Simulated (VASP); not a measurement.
# Geometry relaxation, with input and output: MoTe₂ (part 1 of 5)

System: MoTe₂ (Pmn2₁, 12 atoms in the cell).
Method: Kohn-Sham DFT of a periodic cell, PBE with D3(BJ), VASP PAW PBE potentials, recommended, no spin polarisation (VASP 6.6.1).

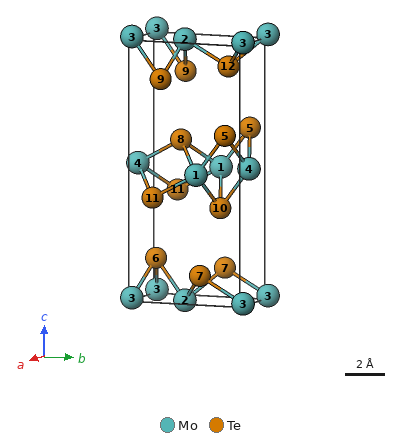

Figure 1. The starting structure (ball-and-stick view of the cell of the calculation, seen slightly off an axis; atoms are numbered from 1 in the order of the input).

### INCAR
```
  PREC = Accurate
  ENCUT = 600
  EDIFF = 1E-6
  ISMEAR = 0
  SIGMA = 0.03
  LREAL = False
  LASPH = True
  NELM = 80
  ALGO = Normal
  ISIF = 3
  LWAVE = False
  LCHARG = False
  GGA = PE
  IVDW = 12
  IBRION = 2
  NSW = 90
  EDIFFG = -0.01
  KPAR = 4
```

### KPOINTS
```
regular mesh
0
Gamma
  8 4 2
```

### POSCAR
```
Te2Mo
1.0
    3.4646400000      0.0000000000      0.0000000000
    0.0000000000      6.3071600000      0.0000000000
    0.0000000000      0.0000000000     13.8431000000
Mo Te
4 8
Direct
    0.0000000000      0.6061000000      0.4972440000
    0.5000000000      0.3939000000      0.9972440000
    0.0000000000      0.0293000000      0.0142420000
    0.5000000000      0.9707000000      0.5142420000
    0.0000000000      0.8659000000      0.6535460000
    0.5000000000      0.1341000000      0.1535460000
    0.0000000000      0.6411000000      0.1120200000
    0.5000000000      0.3589000000      0.6120200000
    0.0000000000      0.2877000000      0.8572590000
    0.5000000000      0.7123000000      0.3572590000
    0.0000000000      0.2147000000      0.4015100000
    0.5000000000      0.7853000000      0.9015100000
```

Command:
```bash
cat potpaw_PBE.64/Mo_sv/POTCAR potpaw_PBE.64/Te/POTCAR > POTCAR
mpirun -np 4 vasp_std > vasp.out
```

### OSZICAR
```
N       E                     dE             d eps       ncg     rms          rms(c)
DAV:   1     0.944767661155E+03    0.94477E+03   -0.56063E+04  4152   0.168E+03
DAV:   2    -0.928442521125E+01   -0.95405E+03   -0.93350E+03  4498   0.382E+02
DAV:   3    -0.717291196178E+02   -0.62445E+02   -0.60888E+02  4536   0.824E+01
DAV:   4    -0.741230381468E+02   -0.23939E+01   -0.23696E+01  4656   0.146E+01
DAV:   5    -0.742090516880E+02   -0.86014E-01   -0.85851E-01  5032   0.277E+00    0.310E+01
DAV:   6    -0.724897927983E+02    0.17193E+01   -0.10354E+01  4548   0.128E+01    0.118E+01
DAV:   7    -0.725839131571E+02   -0.94120E-01   -0.10567E+01  4610   0.100E+01    0.807E+00
DAV:   8    -0.717347451410E+02    0.84917E+00   -0.34080E+00  4542   0.653E+00    0.491E+00
DAV:   9    -0.717505050639E+02   -0.15760E-01   -0.53193E-01  4788   0.253E+00    0.252E+00
DAV:  10    -0.717517785591E+02   -0.12735E-02   -0.13825E-01  4786   0.198E+00    0.166E+00
DAV:  11    -0.717401770888E+02    0.11601E-01   -0.11923E-01  4810   0.176E+00    0.115E+00
DAV:  12    -0.717375710681E+02    0.26060E-02   -0.12496E-02  4672   0.567E-01    0.680E-01
DAV:  13    -0.717373983578E+02    0.17271E-03   -0.12362E-03  4628   0.146E-01    0.483E-01
DAV:  14    -0.717370771550E+02    0.32120E-03   -0.76804E-04  4116   0.115E-01    0.273E-01
DAV:  15    -0.717370524990E+02    0.24656E-04   -0.18068E-04  5084   0.372E-02    0.180E-01
DAV:  16    -0.717370505026E+02    0.19964E-05   -0.70120E-06  3786   0.940E-03    0.139E-01
DAV:  17    -0.717370383131E+02    0.12190E-04   -0.14215E-05  4730   0.134E-02    0.908E-02
DAV:  18    -0.717370331880E+02    0.51251E-05   -0.74157E-06  3870   0.954E-03    0.357E-02
DAV:  19    -0.717370308490E+02    0.23390E-05   -0.49880E-06  3438   0.802E-03    0.138E-02
DAV:  20    -0.717370305629E+02    0.28607E-06   -0.40531E-07  2262   0.240E-03
   1 F= -.78113051E+02 E0= -.78112253E+02  d E =-.781131E+02
       N       E                     dE             d eps       ncg     rms          rms(c)
DAV:   1    -0.717372041682E+02   -0.17332E-03   -0.15108E+01  3720   0.216E+01    0.233E+00
DAV:   2    -0.717557593297E+02   -0.18555E-01   -0.10862E+00  4078   0.500E+00    0.121E+00
DAV:   3    -0.717283979538E+02    0.27361E-01   -0.17271E-01  4560   0.146E+00    0.865E-01
DAV:   4    -0.717255346696E+02    0.28633E-02   -0.13674E-02  4276   0.449E-01    0.287E-01
DAV:   5    -0.717245561675E+02    0.97850E-03   -0.88935E-03  4518   0.371E-01    0.278E-01
DAV:   6    -0.717243686225E+02    0.18755E-03   -0.14231E-03  4806   0.169E-01    0.143E-01
DAV:   7    -0.717244615669E+02   -0.92944E-04   -0.16935E-03  4758   0.247E-01    0.111E-01
DAV:   8    -0.717243199782E+02    0.14159E-03   -0.67297E-04  4820   0.153E-01    0.519E-02
DAV:   9    -0.717243239325E+02   -0.39544E-05   -0.51707E-05  4514   0.272E-02    0.352E-02
DAV:  10    -0.717243234279E+02    0.50469E-06   -0.58529E-06  3714   0.108E-02
   2 F= -.78151662E+02 E0= -.78150293E+02  d E =-.386116E-01
       N       E                     dE             d eps       ncg     rms          rms(c)
DAV:   1    -0.717173185795E+02    0.70054E-02   -0.35380E-01  3732   0.332E+00    0.353E-01
DAV:   2    -0.717178175641E+02   -0.49898E-03   -0.25475E-02  4124   0.769E-01    0.196E-01
DAV:   3    -0.717171020216E+02    0.71554E-03   -0.44611E-03  4590   0.234E-01    0.133E-01
DAV:   4    -0.717170334448E+02    0.68577E-04   -0.33713E-04  4278   0.718E-02    0.441E-02
DAV:   5    -0.717170102498E+02    0.23195E-04   -0.21353E-04  4586   0.580E-02    0.419E-02
DAV:   6    -0.717170098348E+02    0.41500E-06   -0.32307E-05  4574   0.280E-02    0.228E-02
DAV:   7    -0.717170120924E+02   -0.22576E-05   -0.38334E-05  4756   0.375E-02    0.169E-02
DAV:   8    -0.717170113656E+02    0.72686E-06   -0.13049E-05  4236   0.212E-02    0.885E-03
DAV:   9    -0.717170114041E+02   -0.38495E-07   -0.10419E-06  2356   0.458E-03
   3 F= -.78152248E+02 E0= -.78150761E+02  d E =-.391976E-01
       N       E                     dE             d eps       ncg     rms          rms(c)
DAV:   1    -0.717557223976E+02   -0.38711E-01   -0.21930E+00  3720   0.684E+00    0.147E+00
DAV:   2    -0.717354453564E+02    0.20277E-01   -0.24408E-01  4244   0.202E+00    0.111E+00
DAV:   3    -0.717215503232E+02    0.13895E-01   -0.62633E-02  4412   0.852E-01    0.398E-01
DAV:   4    -0.717190725663E+02    0.24778E-02   -0.10877E-02  4462   0.420E-01    0.264E-01
DAV:   5    -0.717191145330E+02   -0.41967E-04   -0.23256E-03  4658   0.204E-01    0.248E-01
DAV:   6    -0.717190507503E+02    0.63783E-04   -0.92777E-04  4778   0.165E-01    0.140E-01
DAV:   7    -0.717189839987E+02    0.66752E-04   -0.72511E-04  4872   0.161E-01    0.106E-01
DAV:   8    -0.717189695492E+02    0.14450E-04   -0.10732E-04  4666   0.578E-02    0.653E-02
DAV:   9    -0.717189696541E+02   -0.10488E-06   -0.10021E-05  4136   0.124E-02    0.470E-02
DAV:  10    -0.717189681926E+02    0.14615E-05   -0.15867E-06  2326   0.608E-03    0.250E-02
DAV:  11    -0.717189671646E+02    0.10280E-05   -0.12600E-06  2208   0.399E-03    0.112E-02
DAV:  12    -0.717189670475E+02    0.11706E-06   -0.30450E-07  2154   0.197E-03
   4 F= -.78171567E+02 E0= -.78170327E+02  d E =-.193191E-01
       N       E                     dE             d eps       ncg     rms          rms(c)
DAV:   1    -0.718697734020E+02   -0.15081E+00   -0.10381E+01  3720   0.149E+01    0.314E+00
DAV:   2    -0.717613914483E+02    0.10838E+00   -0.11403E+00  4216   0.432E+00    0.231E+00
DAV:   3    -0.717050724760E+02    0.56319E-01   -0.24581E-01  4446   0.174E+00    0.838E-01
DAV:   4    -0.716948709048E+02    0.10202E-01   -0.49071E-02  4548   0.944E-01    0.566E-01
DAV:   5    -0.716938975140E+02    0.97339E-03   -0.15451E-02  4716   0.632E-01    0.511E-01
DAV:   6    -0.716940544568E+02   -0.15694E-03   -0.67048E-03  4802   0.486E-01    0.355E-01
DAV:   7    -0.716932919948E+02    0.76246E-03   -0.37885E-03  4848   0.334E-01    0.184E-01
DAV:   8    -0.716933113057E+02   -0.19311E-04   -0.32488E-04  4218   0.723E-02    0.129E-01
DAV:   9    -0.716933096973E+02    0.16084E-05   -0.29541E-05  4412   0.240E-02    0.929E-02
DAV:  10    -0.716933057269E+02    0.39704E-05   -0.54724E-06  3696   0.100E-02    0.438E-02
DAV:  11    -0.716933036726E+02    0.20543E-05   -0.24426E-06  2640   0.549E-03    0.238E-02
DAV:  12    -0.716933031754E+02    0.49718E-06   -0.75269E-07  2286   0.274E-03
   5 F= -.78184882E+02 E0= -.78183958E+02  d E =-.326339E-01
       N       E                     dE             d eps       ncg     rms          rms(c)
DAV:   1    -0.717401636967E+02   -0.46860E-01   -0.23738E+00  3768   0.779E+00    0.221E+00
DAV:   2    -0.716987864300E+02    0.41377E-01   -0.75249E-01  4240   0.341E+00    0.175E+00
DAV:   3    -0.716596007990E+02    0.39186E-01   -0.17777E-01  4190   0.133E+00    0.571E-01
DAV:   4    -0.716584564821E+02    0.11443E-02   -0.20756E-02  4434   0.456E-01    0.277E-01
DAV:   5    -0.716569893163E+02    0.14672E-02   -0.66712E-03  4500   0.355E-01    0.289E-01
DAV:   6    -0.716572165253E+02   -0.22721E-03   -0.20401E-03  4866   0.268E-01    0.194E-01
DAV:   7    -0.716569485428E+02    0.26798E-03   -0.15347E-03  4802   0.224E-01    0.814E-02
DAV:   8    -0.716569578014E+02   -0.92586E-05   -0.12930E-04  4214   0.473E-02    0.515E-02
DAV:   9    -0.716569569050E+02    0.89639E-06   -0.11861E-05  4402   0.143E-02    0.345E-02
DAV:  10    -0.716569547686E+02    0.21365E-05   -0.17929E-06  2398   0.532E-03    0.123E-02
DAV:  11    -0.716569535966E+02    0.11720E-05   -0.11111E-06  2364   0.402E-03    0.870E-03
DAV:  12    -0.716569535430E+02    0.53613E-07   -0.23941E-07  2196   0.177E-03
   6 F= -.78193589E+02 E0= -.78192784E+02  d E =-.870661E-02
       N       E                     dE             d eps       ncg     rms          rms(c)
DAV:   1    -0.716984673272E+02   -0.41514E-01   -0.24115E+00  3774   0.786E+00    0.223E+00
DAV:   2    -0.716548894036E+02    0.43578E-01   -0.75108E-01  4216   0.342E+00    0.174E+00
DAV:   3    -0.716168575519E+02    0.38032E-01   -0.17209E-01  4190   0.131E+00    0.565E-01
DAV:   4    -0.716155927306E+02    0.12648E-02   -0.20296E-02  4464   0.458E-01    0.275E-01
DAV:   5    -0.716141748526E+02    0.14179E-02   -0.66362E-03  4474   0.358E-01    0.289E-01
DAV:   6    -0.716143966480E+02   -0.22180E-03   -0.20983E-03  4866   0.273E-01    0.197E-01
DAV:   7    -0.716141264526E+02    0.27020E-03   -0.15454E-03  4802   0.223E-01    0.805E-02
DAV:   8    -0.716141357486E+02   -0.92960E-05   -0.13205E-04  4206   0.470E-02    0.528E-02
DAV:   9    -0.716141348163E+02    0.93231E-06   -0.11458E-05  4378   0.142E-02    0.354E-02
DAV:  10    -0.716141325617E+02    0.22546E-05   -0.19207E-06  2414   0.547E-03    0.127E-02
DAV:  11    -0.716141313495E+02    0.12122E-05   -0.11120E-06  2348   0.403E-03    0.900E-03
DAV:  12    -0.716141312877E+02    0.61844E-07   -0.25908E-07  2178   0.179E-03
   7 F= -.78196633E+02 E0= -.78195853E+02  d E =-.117507E-01
       N       E                     dE             d eps       ncg     rms          rms(c)
DAV:   1    -0.716347905118E+02   -0.20659E-01   -0.11247E+00  3720   0.513E+00    0.104E+00
DAV:   2    -0.716245962808E+02    0.10194E-01   -0.83642E-02  4204   0.123E+00    0.656E-01
DAV:   3    -0.716209539477E+02    0.36423E-02   -0.12571E-02  4398   0.458E-01    0.227E-01
DAV:   4    -0.716198282385E+02    0.11257E-02   -0.55448E-03  4566   0.346E-01    0.197E-01
DAV:   5    -0.716197882523E+02    0.39986E-04   -0.12429E-03  4772   0.207E-01    0.113E-01
DAV:   6    -0.716197422766E+02    0.45976E-04   -0.34683E-04  4748   0.105E-01    0.639E-02
DAV:   7    -0.716197287036E+02    0.13573E-04   -0.88781E-05  4840   0.473E-02    0.408E-02
DAV:   8    -0.716197290254E+02   -0.32172E-06   -0.15636E-05  4362   0.167E-02    0.292E-02
DAV:   9    -0.716197283988E+02    0.62658E-06   -0.42649E-06  3232   0.784E-03
   8 F= -.78207804E+02 E0= -.78206746E+02  d E =-.111717E-01
       N       E                     dE             d eps       ncg     rms          rms(c)
DAV:   1    -0.717094069275E+02   -0.89678E-01   -0.69967E+00  3720   0.128E+01    0.251E+00
DAV:   2    -0.716468050765E+02    0.62602E-01   -0.52320E-01  4196   0.306E+00    0.163E+00
DAV:   3    -0.716236158639E+02    0.23189E-01   -0.78467E-02  4404   0.116E+00    0.574E-01
DAV:   4    -0.716170308088E+02    0.65851E-02   -0.36369E-02  4642   0.907E-01    0.487E-01
DAV:   5    -0.716162145579E+02    0.81625E-03   -0.88959E-03  4744   0.525E-01    0.284E-01
DAV:   6    -0.716161309780E+02    0.83580E-04   -0.15880E-03  4744   0.228E-01    0.179E-01
DAV:   7    -0.716160106493E+02    0.12033E-03   -0.64610E-04  4800   0.125E-01    0.963E-02
DAV:   8    -0.716160145823E+02   -0.39329E-05   -0.10229E-04  4498   0.435E-02    0.723E-02
DAV:   9    -0.716160124343E+02    0.21480E-05   -0.19964E-05  4396   0.183E-02    0.303E-02
DAV:  10    -0.716160109333E+02    0.15010E-05   -0.27522E-06  3070   0.767E-03    0.190E-02
DAV:  11    -0.716160104563E+02    0.47699E-06   -0.73037E-07  2280   0.336E-03
   9 F= -.78218853E+02 E0= -.78218140E+02  d E =-.222201E-01
       N       E                     dE             d eps       ncg     rms          rms(c)
DAV:   1    -0.716196386329E+02   -0.36277E-02   -0.11045E-01  3720   0.161E+00    0.326E-01
DAV:   2    -0.716186220357E+02    0.10166E-02   -0.81728E-03  4216   0.387E-01    0.204E-01
DAV:   3    -0.716182761436E+02    0.34589E-03   -0.11889E-03  4368   0.147E-01    0.711E-02
DAV:   4    -0.716181828650E+02    0.93279E-04   -0.63392E-04  4696   0.127E-01    0.686E-02
DAV:   5    -0.716181581077E+02    0.24757E-04   -0.18499E-04  4798   0.832E-02    0.371E-02
DAV:   6    -0.716181560572E+02    0.20506E-05   -0.20715E-05  4360   0.245E-02    0.214E-02
DAV:   7    -0.716181553310E+02    0.72616E-06   -0.54305E-06  3732   0.952E-03
  10 F= -.78219077E+02 E0= -.78218362E+02  d E =-.224439E-01
       N       E                     dE             d eps       ncg     rms          rms(c)
DAV:   1    -0.716177622806E+02    0.39378E-03   -0.77752E-01  3720   0.466E+00    0.933E-01
DAV:   2    -0.716105544150E+02    0.72079E-02   -0.12924E-01  4338   0.152E+00    0.704E-01
DAV:   3    -0.716048675043E+02    0.56869E-02   -0.27511E-02  4238   0.549E-01    0.254E-01
DAV:   4    -0.716045034230E+02    0.36408E-03   -0.32225E-03  4540   0.196E-01    0.122E-01
DAV:   5    -0.716042604229E+02    0.24300E-03   -0.13340E-03  4580   0.164E-01    0.115E-01
DAV:   6    -0.716042976168E+02   -0.37194E-04   -0.51623E-04  4766   0.136E-01    0.816E-02
DAV:   7    -0.716042424173E+02    0.55200E-04   -0.27984E-04  4810   0.975E-02    0.375E-02
DAV:   8    -0.716042482412E+02   -0.58239E-05   -0.26497E-05  4284   0.186E-02    0.239E-02
DAV:   9    -0.716042481369E+02    0.10428E-06   -0.16588E-06  2598   0.722E-03
  11 F= -.78223113E+02 E0= -.78222388E+02  d E =-.403679E-02
       N       E                     dE             d eps       ncg     rms          rms(c)
DAV:   1    -0.716005096192E+02    0.37386E-02   -0.71886E-01  3720   0.448E+00    0.897E-01
DAV:   2    -0.715938820792E+02    0.66275E-02   -0.12086E-01  4328   0.147E+00    0.689E-01
DAV:   3    -0.715885059493E+02    0.53761E-02   -0.25632E-02  4242   0.529E-01    0.241E-01
DAV:   4    -0.715881756091E+02    0.33034E-03   -0.30365E-03  4536   0.188E-01    0.119E-01
DAV:   5    -0.715879498451E+02    0.22576E-03   -0.12060E-03  4556   0.156E-01    0.112E-01
DAV:   6    -0.715879853372E+02   -0.35492E-04   -0.45822E-04  4780   0.128E-01    0.781E-02
DAV:   7    -0.715879357700E+02    0.49567E-04   -0.25571E-04  4796   0.937E-02    0.372E-02
DAV:   8    -0.715879411946E+02   -0.54247E-05   -0.23833E-05  4274   0.178E-02    0.233E-02
DAV:   9    -0.715879410913E+02    0.10328E-06   -0.15240E-06  2570   0.685E-03
  12 F= -.78224171E+02 E0= -.78223402E+02  d E =-.509487E-02
       N       E                     dE             d eps       ncg     rms          rms(c)
DAV:   1    -0.715988344528E+02   -0.10893E-01   -0.58190E-01  3720   0.408E+00    0.583E-01
DAV:   2    -0.715998546582E+02   -0.10202E-02   -0.32489E-02  4088   0.846E-01    0.171E-01
DAV:   3    -0.715994852337E+02    0.36942E-03   -0.27560E-03  4758   0.190E-01    0.195E-01
DAV:   4    -0.715993814553E+02    0.10378E-03   -0.51008E-04  4570   0.889E-02    0.673E-02
DAV:   5    -0.715993407551E+02    0.40700E-04   -0.22884E-04  4326   0.719E-02    0.381E-02
DAV:   6    -0.715993363441E+02    0.44109E-05   -0.60664E-05  4810   0.478E-02    0.211E-02
DAV:   7    -0.715993303549E+02    0.59892E-05   -0.21864E-05  4352   0.277E-02    0.898E-03
DAV:   8    -0.715993270613E+02    0.32936E-05   -0.21522E-06  2512   0.683E-03    0.399E-03
DAV:   9    -0.715993263143E+02    0.74700E-06   -0.43174E-07  2184   0.304E-03
  13 F= -.78226558E+02 E0= -.78225722E+02  d E =-.238634E-02
       N       E                     dE             d eps       ncg     rms          rms(c)
DAV:   1    -0.716006919167E+02   -0.13649E-02   -0.12831E-02  3720   0.606E-01    0.889E-02
DAV:   2    -0.716007147969E+02   -0.22880E-04   -0.71891E-04  4106   0.126E-01    0.247E-02
DAV:   3    -0.716007054314E+02    0.93654E-05   -0.63667E-05  4778   0.288E-02    0.285E-02
DAV:   4    -0.716007025016E+02    0.29299E-05   -0.11775E-05  4090   0.135E-02    0.966E-03
DAV:   5    -0.716007002636E+02    0.22380E-05   -0.50941E-06  3376   0.108E-02    0.546E-03
DAV:   6    -0.716006997069E+02    0.55667E-06   -0.11822E-06  2392   0.741E-03
  14 F= -.78226596E+02 E0= -.78225749E+02  d E =-.242493E-02
       N       E                     dE             d eps       ncg     rms          rms(c)
DAV:   1    -0.715958902834E+02    0.48100E-02   -0.69902E-02  3720   0.137E+00    0.313E-01
DAV:   2    -0.715949898464E+02    0.90044E-03   -0.70664E-03  4138   0.391E-01    0.105E-01
DAV:   3    -0.715947059887E+02    0.28386E-03   -0.20514E-03  4646   0.151E-01    0.113E-01
DAV:   4    -0.715946383120E+02    0.67677E-04   -0.24371E-04  4402   0.675E-02    0.358E-02
DAV:   5    -0.715946292531E+02    0.90589E-05   -0.15291E-04  4616   0.532E-02    0.367E-02
DAV:   6    -0.715946286082E+02    0.64488E-06   -0.41075E-05  4748   0.361E-02    0.236E-02
DAV:   7    -0.715946285463E+02    0.61887E-07   -0.30468E-05  4776   0.314E-02    0.113E-02
DAV:   8    -0.715946295755E+02   -0.10292E-05   -0.56650E-06  3610   0.126E-02    0.722E-03
DAV:   9    -0.715946295848E+02   -0.93387E-08   -0.58106E-07  2136   0.344E-03
  15 F= -.78227360E+02 E0= -.78226545E+02  d E =-.763175E-03
       N       E                     dE             d eps       ncg     rms          rms(c)
DAV:   1    -0.715905796559E+02    0.40499E-02   -0.35718E-02  3720   0.978E-01    0.225E-01
DAV:   2    -0.715901145613E+02    0.46509E-03   -0.36442E-03  4138   0.280E-01    0.762E-02
DAV:   3    -0.715899686751E+02    0.14589E-03   -0.10620E-03  4664   0.108E-01    0.805E-02
DAV:   4    -0.715899343117E+02    0.34363E-04   -0.12605E-04  4398   0.484E-02    0.256E-02
DAV:   5    -0.715899305052E+02    0.38066E-05   -0.76945E-05  4628   0.377E-02    0.263E-02
DAV:   6    -0.715899306402E+02   -0.13501E-06   -0.20667E-05  4460   0.257E-02    0.168E-02
DAV:   7    -0.715899311166E+02   -0.47639E-06   -0.15756E-05  4156   0.227E-02    0.818E-03
DAV:   8    -0.715899320491E+02   -0.93250E-06   -0.28413E-06  2796   0.932E-03
  16 F= -.78227550E+02 E0= -.78226754E+02  d E =-.954093E-03
       N       E                     dE             d eps       ncg     rms          rms(c)
DAV:   1    -0.715890833112E+02    0.84781E-03   -0.11310E-03  3720   0.174E-01    0.410E-02
DAV:   2    -0.715890674181E+02    0.15893E-04   -0.12075E-04  4194   0.507E-02    0.146E-02
DAV:   3    -0.715890627965E+02    0.46216E-05   -0.36907E-05  4156   0.206E-02    0.139E-02
DAV:   4    -0.715890618251E+02    0.97136E-06   -0.47298E-06  3416   0.103E-02
  17 F= -.78227554E+02 E0= -.78226760E+02  d E =-.957176E-03
       N       E                     dE             d eps       ncg     rms          rms(c)
DAV:   1    -0.715879868211E+02    0.10760E-02   -0.17384E-03  3720   0.216E-01    0.482E-02
DAV:   2    -0.715879626812E+02    0.24140E-04   -0.17316E-04  4280   0.614E-02    0.174E-02
DAV:   3    -0.715879561333E+02    0.65479E-05   -0.50252E-05  4350   0.263E-02    0.175E-02
DAV:   4    -0.715879546645E+02    0.14689E-05   -0.78619E-06  3850   0.142E-02    0.682E-03
DAV:   5    -0.715879550198E+02   -0.35530E-06   -0.43617E-06  3158   0.107E-02
  18 F= -.78227545E+02 E0= -.78226756E+02  d E =-.949118E-03
       N       E                     dE             d eps       ncg     rms          rms(c)
DAV:   1    -0.715887651100E+02   -0.81045E-03   -0.92293E-04  3720   0.157E-01    0.384E-02
DAV:   2    -0.715887552987E+02    0.98113E-05   -0.10769E-04  4224   0.482E-02    0.130E-02
```

The PBE+D3(BJ) cell relaxation behind this (12 atoms in its input) took 44 min of wall time on 4 MPI ranks of Intel Xeon Platinum 8559C (Emerald Rapids). The host was shared, so the time is rough.
